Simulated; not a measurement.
**ZrHOF4: molecular dynamics (part 1 of 2)**

- system: ZrHOF4, multiplicity 2
- method: UKS PBE0/def2-SVP

It belongs to a series of runs on one base structure; here: dynamics from the highest image of the converged band.

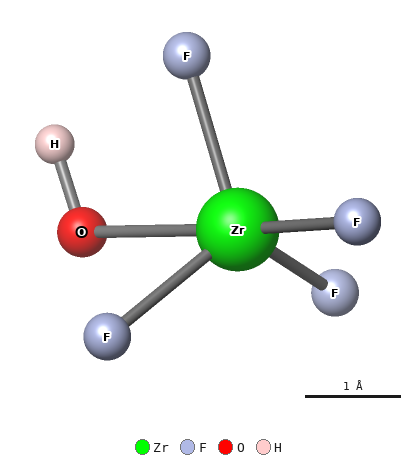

The structure as given in the input (ball-and-stick view, seen at a tilt). Sticks mark near contacts. Bond lengths as drawn: F–Zr 1.90 to 1.92 Å, H–O 0.98 Å and O–Zr 2.46 Å.

**Input**
```yaml
crystal:
  periodic: [false, false, false]
  atoms:
    - { symbol: Zr, position_ang: [-0.138869, -0.246019, 0.495517] }
    - { symbol: F, position_ang: [-1.009921, -1.431248, 1.725903] }
    - { symbol: F, position_ang: [1.763676, -0.350754, 0.550204] }
    - { symbol: F, position_ang: [-0.918504, 1.491596, 0.424241] }
    - { symbol: F, position_ang: [-0.571541, -0.993557, -1.196209] }
    - { symbol: O, position_ang: [0.387206, 0.658984, 2.720149] }
    - { symbol: H, position_ang: [-0.024546, 0.069897, 3.389394] }
magnetization:
  spin_polarized: true
  initial_magnetization: 1
basis:
  gaussian: { orbitals: def2-SVP }
hamiltonian:
  xc: pbe0
md:
  timestep: 0.5
  n_steps: 117
  ensemble: nve
  temperature: 300.0
  initial_velocities: maxwell_boltzmann
  seed: 2692
```

Command:
```bash
dft run input.yaml --threads 4 --pin off --max-ram 5120MiB --backend cpu --events-out ev --progress --plain --runs-dir out
```

**Log**
```
Engine: dft, x86_64-unknown-linux-gnu
Functional definition: PBE0
  parameter a = 0.25
  parameter kappa = 0.804
  parameter beta = 0.06672455060314922
  exchange = (1 - a)*pbe_x(kappa = kappa, mu = beta*pi^2/3) + a*exact_x
  correlation = pbe_c(beta = beta)
1104 factors; integrals over basis functions are off by at most 2.6e-4 eV
mean field evaluation 1: about -14188.0161 eV, gradient 4.8e1 eV
mean field evaluation 2: about -14158.9589 eV, gradient 1.1e2 eV
mean field evaluation 4: about -14195.4291 eV, gradient 3.1e0 eV
mean field evaluation 8: about -14195.5157 eV, gradient 9.2e-2 eV
mean field evaluation 16: about -14195.5157 eV, gradient 6.5e-4 eV
mean field evaluation 32: about -14195.4099 eV, gradient 9.9e-1 eV
mean field -14195.51574956 eV, -521.6755817301 hartree, gradient 8.0e-6 eV, S^2 0.752565; 2 other end points of the search recorded, 0 dependent functions left out
the calculation of the forces begins
reference -14195.51581250 eV, -521.6755840433 hartree; 29, 28 occupied and 77, 78 virtual orbitals, 1104 factors
md step     0: t =     0.00 fs  T =   300.0 K  F+E_penalty+E_count = -14195.51574956 eV  E_kin = 0.193890 eV  conserved = -14195.32185956 eV  (77 SCF iters)
these checks for a lower state are left out or cut short: starts, cluster_reference, orbital_swaps, neighbouring_geometries, increment
1104 factors; integrals over basis functions are off by at most 2.6e-4 eV
mean field -14195.51346087 eV, -521.6754976224 hartree, gradient 1.6e-5 eV, S^2 0.752533; 0 other end points of the search recorded, 0 dependent functions left out
the calculation of the forces begins
reference -14195.51352385 eV, -521.6754999367 hartree; 29, 28 occupied and 77, 78 virtual orbitals, 1104 factors
md step     1: t =     0.50 fs  T =   296.5 K  F+E_penalty+E_count = -14195.51346087 eV  E_kin = 0.191649 eV  conserved = -14195.32181142 eV  (51 SCF iters)
[... from here on the SCF iterations and repeated set-up lines of each step are left out, up to the last step ...]
md step     2: t =     1.00 fs  T =   287.4 K  F+E_penalty+E_count = -14195.50735681 eV  E_kin = 0.185723 eV  conserved = -14195.32163380 eV  (51 SCF iters)
md step     3: t =     1.50 fs  T =   276.7 K  F+E_penalty+E_count = -14195.50024566 eV  E_kin = 0.178834 eV  conserved = -14195.32141149 eV  (39 SCF iters)
md step     4: t =     2.00 fs  T =   269.7 K  F+E_penalty+E_count = -14195.49556132 eV  E_kin = 0.174287 eV  conserved = -14195.32127467 eV  (39 SCF iters)
md step     5: t =     2.50 fs  T =   269.4 K  F+E_penalty+E_count = -14195.49539624 eV  E_kin = 0.174086 eV  conserved = -14195.32131050 eV  (37 SCF iters)
md step     6: t =     3.00 fs  T =   275.0 K  F+E_penalty+E_count = -14195.49920495 eV  E_kin = 0.177710 eV  conserved = -14195.32149447 eV  (48 SCF iters)
md step     7: t =     3.50 fs  T =   282.3 K  F+E_penalty+E_count = -14195.50416607 eV  E_kin = 0.182455 eV  conserved = -14195.32171063 eV  (48 SCF iters)
md step     8: t =     4.00 fs  T =   286.4 K  F+E_penalty+E_count = -14195.50691411 eV  E_kin = 0.185075 eV  conserved = -14195.32183929 eV  (48 SCF iters)
md step     9: t =     4.50 fs  T =   284.0 K  F+E_penalty+E_count = -14195.50536821 eV  E_kin = 0.183539 eV  conserved = -14195.32182900 eV  (59 SCF iters)
md step    10: t =     5.00 fs  T =   275.2 K  F+E_penalty+E_count = -14195.49957279 eV  E_kin = 0.177868 eV  conserved = -14195.32170502 eV  (38 SCF iters)
md step    11: t =     5.50 fs  T =   262.8 K  F+E_penalty+E_count = -14195.49136712 eV  E_kin = 0.169833 eV  conserved = -14195.32153412 eV  (40 SCF iters)
md step    12: t =     6.00 fs  T =   250.6 K  F+E_penalty+E_count = -14195.48337468 eV  E_kin = 0.161989 eV  conserved = -14195.32138593 eV  (50 SCF iters)
md step    13: t =     6.50 fs  T =   242.3 K  F+E_penalty+E_count = -14195.47790690 eV  E_kin = 0.156597 eV  conserved = -14195.32130995 eV  (37 SCF iters)
md step    14: t =     7.00 fs  T =   239.6 K  F+E_penalty+E_count = -14195.47615832 eV  E_kin = 0.154830 eV  conserved = -14195.32132845 eV  (49 SCF iters)
md step    15: t =     7.50 fs  T =   242.0 K  F+E_penalty+E_count = -14195.47783803 eV  E_kin = 0.156402 eV  conserved = -14195.32143553 eV  (51 SCF iters)
md step    16: t =     8.00 fs  T =   247.1 K  F+E_penalty+E_count = -14195.48126772 eV  E_kin = 0.159670 eV  conserved = -14195.32159735 eV  (41 SCF iters)
md step    17: t =     8.50 fs  T =   250.9 K  F+E_penalty+E_count = -14195.48393775 eV  E_kin = 0.162183 eV  conserved = -14195.32175508 eV  (57 SCF iters)
md step    18: t =     9.00 fs  T =   250.1 K  F+E_penalty+E_count = -14195.48345372 eV  E_kin = 0.161617 eV  conserved = -14195.32183711 eV  (41 SCF iters)
md step    19: t =     9.50 fs  T =   242.7 K  F+E_penalty+E_count = -14195.47864803 eV  E_kin = 0.156859 eV  conserved = -14195.32178900 eV  (41 SCF iters)
md step    20: t =    10.00 fs  T =   230.2 K  F+E_penalty+E_count = -14195.47038259 eV  E_kin = 0.148769 eV  conserved = -14195.32161362 eV  (42 SCF iters)
md step    21: t =    10.50 fs  T =   216.7 K  F+E_penalty+E_count = -14195.46144353 eV  E_kin = 0.140050 eV  conserved = -14195.32139316 eV  (41 SCF iters)
md step    22: t =    11.00 fs  T =   207.3 K  F+E_penalty+E_count = -14195.45524703 eV  E_kin = 0.133992 eV  conserved = -14195.32125522 eV  (55 SCF iters)
md step    23: t =    11.50 fs  T =   205.2 K  F+E_penalty+E_count = -14195.45390797 eV  E_kin = 0.132621 eV  conserved = -14195.32128706 eV  (40 SCF iters)
md step    24: t =    12.00 fs  T =   209.6 K  F+E_penalty+E_count = -14195.45694035 eV  E_kin = 0.135473 eV  conserved = -14195.32146727 eV  (42 SCF iters)
md step    25: t =    12.50 fs  T =   216.4 K  F+E_penalty+E_count = -14195.46157422 eV  E_kin = 0.139891 eV  conserved = -14195.32168323 eV  (41 SCF iters)
md step    26: t =    13.00 fs  T =   220.7 K  F+E_penalty+E_count = -14195.46443964 eV  E_kin = 0.142624 eV  conserved = -14195.32181602 eV  (41 SCF iters)
md step    27: t =    13.50 fs  T =   219.1 K  F+E_penalty+E_count = -14195.46338510 eV  E_kin = 0.141573 eV  conserved = -14195.32181219 eV  (39 SCF iters)
md step    28: t =    14.00 fs  T =   211.4 K  F+E_penalty+E_count = -14195.45834827 eV  E_kin = 0.136654 eV  conserved = -14195.32169418 eV  (40 SCF iters)
md step    29: t =    14.50 fs  T =   200.4 K  F+E_penalty+E_count = -14195.45106907 eV  E_kin = 0.129542 eV  conserved = -14195.32152680 eV  (39 SCF iters)
md step    30: t =    15.00 fs  T =   189.9 K  F+E_penalty+E_count = -14195.44411048 eV  E_kin = 0.122731 eV  conserved = -14195.32137911 eV  (55 SCF iters)
md step    31: t =    15.50 fs  T =   183.3 K  F+E_penalty+E_count = -14195.43977247 eV  E_kin = 0.118471 eV  conserved = -14195.32130115 eV  (41 SCF iters)
md step    32: t =    16.00 fs  T =   182.5 K  F+E_penalty+E_count = -14195.43927927 eV  E_kin = 0.117963 eV  conserved = -14195.32131640 eV  (41 SCF iters)
md step    33: t =    16.50 fs  T =   187.2 K  F+E_penalty+E_count = -14195.44239095 eV  E_kin = 0.120970 eV  conserved = -14195.32142055 eV  (61 SCF iters)
md step    34: t =    17.00 fs  T =   194.8 K  F+E_penalty+E_count = -14195.44747456 eV  E_kin = 0.125893 eV  conserved = -14195.32158155 eV  (42 SCF iters)
md step    35: t =    17.50 fs  T =   201.6 K  F+E_penalty+E_count = -14195.45203120 eV  E_kin = 0.130289 eV  conserved = -14195.32174209 eV  (54 SCF iters)
md step    36: t =    18.00 fs  T =   203.9 K  F+E_penalty+E_count = -14195.45361907 eV  E_kin = 0.131788 eV  conserved = -14195.32183086 eV  (55 SCF iters)
md step    37: t =    18.50 fs  T =   199.9 K  F+E_penalty+E_count = -14195.45096075 eV  E_kin = 0.129169 eV  conserved = -14195.32179177 eV  (54 SCF iters)
md step    38: t =    19.00 fs  T =   190.5 K  F+E_penalty+E_count = -14195.44477348 eV  E_kin = 0.123149 eV  conserved = -14195.32162400 eV  (45 SCF iters)
md step    39: t =    19.50 fs  T =   180.0 K  F+E_penalty+E_count = -14195.43772093 eV  E_kin = 0.116315 eV  conserved = -14195.32140605 eV  (53 SCF iters)
md step    40: t =    20.00 fs  T =   173.2 K  F+E_penalty+E_count = -14195.43317394 eV  E_kin = 0.111909 eV  conserved = -14195.32126520 eV  (39 SCF iters)
md step    41: t =    20.50 fs  T =   173.3 K  F+E_penalty+E_count = -14195.43328530 eV  E_kin = 0.111993 eV  conserved = -14195.32129268 eV  (50 SCF iters)
md step    42: t =    21.00 fs  T =   179.7 K  F+E_penalty+E_count = -14195.43763397 eV  E_kin = 0.116162 eV  conserved = -14195.32147215 eV  (51 SCF iters)
md step    43: t =    21.50 fs  T =   188.4 K  F+E_penalty+E_count = -14195.44346949 eV  E_kin = 0.121777 eV  conserved = -14195.32169266 eV  (51 SCF iters)
md step    44: t =    22.00 fs  T =   194.2 K  F+E_penalty+E_count = -14195.44736952 eV  E_kin = 0.125537 eV  conserved = -14195.32183268 eV  (49 SCF iters)
md step    45: t =    22.50 fs  T =   193.8 K  F+E_penalty+E_count = -14195.44709257 eV  E_kin = 0.125258 eV  conserved = -14195.32183483 eV  (49 SCF iters)
md step    46: t =    23.00 fs  T =   186.9 K  F+E_penalty+E_count = -14195.44250524 eV  E_kin = 0.120786 eV  conserved = -14195.32171905 eV  (38 SCF iters)
md step    47: t =    23.50 fs  T =   176.0 K  F+E_penalty+E_count = -14195.43533112 eV  E_kin = 0.113781 eV  conserved = -14195.32155007 eV  (38 SCF iters)
md step    48: t =    24.00 fs  T =   165.2 K  F+E_penalty+E_count = -14195.42817268 eV  E_kin = 0.106774 eV  conserved = -14195.32139841 eV  (41 SCF iters)
md step    49: t =    24.50 fs  T =   158.0 K  F+E_penalty+E_count = -14195.42340255 eV  E_kin = 0.102087 eV  conserved = -14195.32131593 eV  (51 SCF iters)
md step    50: t =    25.00 fs  T =   156.3 K  F+E_penalty+E_count = -14195.42232117 eV  E_kin = 0.100993 eV  conserved = -14195.32132768 eV  (53 SCF iters)
md step    51: t =    25.50 fs  T =   159.9 K  F+E_penalty+E_count = -14195.42474283 eV  E_kin = 0.103313 eV  conserved = -14195.32143030 eV  (49 SCF iters)
md step    52: t =    26.00 fs  T =   166.3 K  F+E_penalty+E_count = -14195.42905138 eV  E_kin = 0.107459 eV  conserved = -14195.32159193 eV  (39 SCF iters)
md step    53: t =    26.50 fs  T =   171.7 K  F+E_penalty+E_count = -14195.43272444 eV  E_kin = 0.110970 eV  conserved = -14195.32175452 eV  (38 SCF iters)
md step    54: t =    27.00 fs  T =   172.4 K  F+E_penalty+E_count = -14195.43326884 eV  E_kin = 0.111424 eV  conserved = -14195.32184519 eV  (49 SCF iters)
md step    55: t =    27.50 fs  T =   166.4 K  F+E_penalty+E_count = -14195.42935416 eV  E_kin = 0.107548 eV  conserved = -14195.32180598 eV  (61 SCF iters)
md step    56: t =    28.00 fs  T =   154.8 K  F+E_penalty+E_count = -14195.42167381 eV  E_kin = 0.100039 eV  conserved = -14195.32163500 eV  (38 SCF iters)
md step    57: t =    28.50 fs  T =   141.6 K  F+E_penalty+E_count = -14195.41291389 eV  E_kin = 0.091502 eV  conserved = -14195.32141201 eV  (48 SCF iters)
md step    58: t =    29.00 fs  T =   131.9 K  F+E_penalty+E_count = -14195.40650012 eV  E_kin = 0.085233 eV  conserved = -14195.32126715 eV  (42 SCF iters)
md step    59: t =    29.50 fs  T =   129.0 K  F+E_penalty+E_count = -14195.40463519 eV  E_kin = 0.083342 eV  conserved = -14195.32129363 eV  (74 SCF iters)
md step    60: t =    30.00 fs  T =   132.2 K  F+E_penalty+E_count = -14195.40691710 eV  E_kin = 0.085443 eV  conserved = -14195.32147415 eV  (51 SCF iters)
md step    61: t =    30.50 fs  T =   137.6 K  F+E_penalty+E_count = -14195.41059664 eV  E_kin = 0.088902 eV  conserved = -14195.32169470 eV  (50 SCF iters)
md step    62: t =    31.00 fs  T =   139.9 K  F+E_penalty+E_count = -14195.41227589 eV  E_kin = 0.090444 eV  conserved = -14195.32183153 eV  (60 SCF iters)
md step    63: t =    31.50 fs  T =   136.1 K  F+E_penalty+E_count = -14195.40978958 eV  E_kin = 0.087962 eV  conserved = -14195.32182748 eV  (57 SCF iters)
md step    64: t =    32.00 fs  T =   126.0 K  F+E_penalty+E_count = -14195.40312476 eV  E_kin = 0.081420 eV  conserved = -14195.32170472 eV  (46 SCF iters)
md step    65: t =    32.50 fs  T =   112.3 K  F+E_penalty+E_count = -14195.39413370 eV  E_kin = 0.072603 eV  conserved = -14195.32153057 eV  (49 SCF iters)
md step    66: t =    33.00 fs  T =    99.2 K  F+E_penalty+E_count = -14195.38551485 eV  E_kin = 0.064138 eV  conserved = -14195.32137720 eV  (49 SCF iters)
md step    67: t =    33.50 fs  T =    90.3 K  F+E_penalty+E_count = -14195.37967632 eV  E_kin = 0.058379 eV  conserved = -14195.32129707 eV  (51 SCF iters)
md step    68: t =    34.00 fs  T =    87.5 K  F+E_penalty+E_count = -14195.37788434 eV  E_kin = 0.056570 eV  conserved = -14195.32131466 eV  (52 SCF iters)
md step    69: t =    34.50 fs  T =    90.4 K  F+E_penalty+E_count = -14195.37986008 eV  E_kin = 0.058435 eV  conserved = -14195.32142485 eV  (50 SCF iters)
md step    70: t =    35.00 fs  T =    96.4 K  F+E_penalty+E_count = -14195.38386572 eV  E_kin = 0.062273 eV  conserved = -14195.32159282 eV  (50 SCF iters)
md step    71: t =    35.50 fs  T =   101.4 K  F+E_penalty+E_count = -14195.38727786 eV  E_kin = 0.065521 eV  conserved = -14195.32175683 eV  (51 SCF iters)
md step    72: t =    36.00 fs  T =   101.7 K  F+E_penalty+E_count = -14195.38758156 eV  E_kin = 0.065740 eV  conserved = -14195.32184119 eV  (52 SCF iters)
md step    73: t =    36.50 fs  T =    95.6 K  F+E_penalty+E_count = -14195.38354534 eV  E_kin = 0.061757 eV  conserved = -14195.32178870 eV  (51 SCF iters)
md step    74: t =    37.00 fs  T =    84.3 K  F+E_penalty+E_count = -14195.37606534 eV  E_kin = 0.054461 eV  conserved = -14195.32160409 eV  (51 SCF iters)
md step    75: t =    37.50 fs  T =    72.2 K  F+E_penalty+E_count = -14195.36803228 eV  E_kin = 0.046655 eV  conserved = -14195.32137687 eV  (47 SCF iters)
md step    76: t =    38.00 fs  T =    64.5 K  F+E_penalty+E_count = -14195.36293297 eV  E_kin = 0.041691 eV  conserved = -14195.32124241 eV  (51 SCF iters)
md step    77: t =    38.50 fs  T =    64.2 K  F+E_penalty+E_count = -14195.36281166 eV  E_kin = 0.041523 eV  conserved = -14195.32128835 eV  (50 SCF iters)
md step    78: t =    39.00 fs  T =    70.4 K  F+E_penalty+E_count = -14195.36697106 eV  E_kin = 0.045487 eV  conserved = -14195.32148426 eV  (49 SCF iters)
md step    79: t =    39.50 fs  T =    78.5 K  F+E_penalty+E_count = -14195.37242226 eV  E_kin = 0.050716 eV  conserved = -14195.32170638 eV  (48 SCF iters)
md step    80: t =    40.00 fs  T =    83.4 K  F+E_penalty+E_count = -14195.37572840 eV  E_kin = 0.053897 eV  conserved = -14195.32183189 eV  (48 SCF iters)
md step    81: t =    40.50 fs  T =    82.1 K  F+E_penalty+E_count = -14195.37487961 eV  E_kin = 0.053068 eV  conserved = -14195.32181211 eV  (60 SCF iters)
md step    82: t =    41.00 fs  T =    74.9 K  F+E_penalty+E_count = -14195.37009078 eV  E_kin = 0.048413 eV  conserved = -14195.32167806 eV  (53 SCF iters)
md step    83: t =    41.50 fs  T =    64.8 K  F+E_penalty+E_count = -14195.36337972 eV  E_kin = 0.041878 eV  conserved = -14195.32150182 eV  (52 SCF iters)
md step    84: t =    42.00 fs  T =    55.9 K  F+E_penalty+E_count = -14195.35747037 eV  E_kin = 0.036114 eV  conserved = -14195.32135612 eV  (49 SCF iters)
md step    85: t =    42.50 fs  T =    51.6 K  F+E_penalty+E_count = -14195.35464463 eV  E_kin = 0.033354 eV  conserved = -14195.32129110 eV  (49 SCF iters)
md step    86: t =    43.00 fs  T =    53.5 K  F+E_penalty+E_count = -14195.35592686 eV  E_kin = 0.034600 eV  conserved = -14195.32132729 eV  (49 SCF iters)
md step    87: t =    43.50 fs  T =    60.8 K  F+E_penalty+E_count = -14195.36074530 eV  E_kin = 0.039291 eV  conserved = -14195.32145443 eV  (50 SCF iters)
md step    88: t =    44.00 fs  T =    70.4 K  F+E_penalty+E_count = -14195.36710368 eV  E_kin = 0.045472 eV  conserved = -14195.32163170 eV  (49 SCF iters)
md step    89: t =    44.50 fs  T =    78.1 K  F+E_penalty+E_count = -14195.37225226 eV  E_kin = 0.050461 eV  conserved = -14195.32179139 eV  (79 SCF iters)
md step    90: t =    45.00 fs  T =    80.3 K  F+E_penalty+E_count = -14195.37376824 eV  E_kin = 0.051912 eV  conserved = -14195.32185632 eV  (51 SCF iters)
md step    91: t =    45.50 fs  T =    75.8 K  F+E_penalty+E_count = -14195.37074754 eV  E_kin = 0.048972 eV  conserved = -14195.32177600 eV  (49 SCF iters)
md step    92: t =    46.00 fs  T =    66.5 K  F+E_penalty+E_count = -14195.36453448 eV  E_kin = 0.042963 eV  conserved = -14195.32157108 eV  (50 SCF iters)
md step    93: t =    46.50 fs  T =    57.2 K  F+E_penalty+E_count = -14195.35834074 eV  E_kin = 0.036993 eV  conserved = -14195.32134767 eV  (50 SCF iters)
md step    94: t =    47.00 fs  T =    53.2 K  F+E_penalty+E_count = -14195.35560012 eV  E_kin = 0.034357 eV  conserved = -14195.32124335 eV  (48 SCF iters)
md step    95: t =    47.50 fs  T =    56.6 K  F+E_penalty+E_count = -14195.35790247 eV  E_kin = 0.036575 eV  conserved = -14195.32132734 eV  (51 SCF iters)
md step    96: t =    48.00 fs  T =    65.6 K  F+E_penalty+E_count = -14195.36396775 eV  E_kin = 0.042424 eV  conserved = -14195.32154392 eV  (50 SCF iters)
md step    97: t =    48.50 fs  T =    75.4 K  F+E_penalty+E_count = -14195.37047130 eV  E_kin = 0.048713 eV  conserved = -14195.32175812 eV  (49 SCF iters)
md step    98: t =    49.00 fs  T =    80.8 K  F+E_penalty+E_count = -14195.37406546 eV  E_kin = 0.052210 eV  conserved = -14195.32185580 eV  (50 SCF iters)
md step    99: t =    49.50 fs  T =    79.4 K  F+E_penalty+E_count = -14195.37313922 eV  E_kin = 0.051333 eV  conserved = -14195.32180600 eV  (50 SCF iters)
```

The PBE0/def2-SVP dynamics run behind this (7 atoms in its input) took 9.2 min of wall time on 4 threads of Intel Xeon Platinum 8259CL (Skylake/Cascade Lake), with a peak memory of 0.42 GiB. The host was shared with other jobs. The program was a development build.
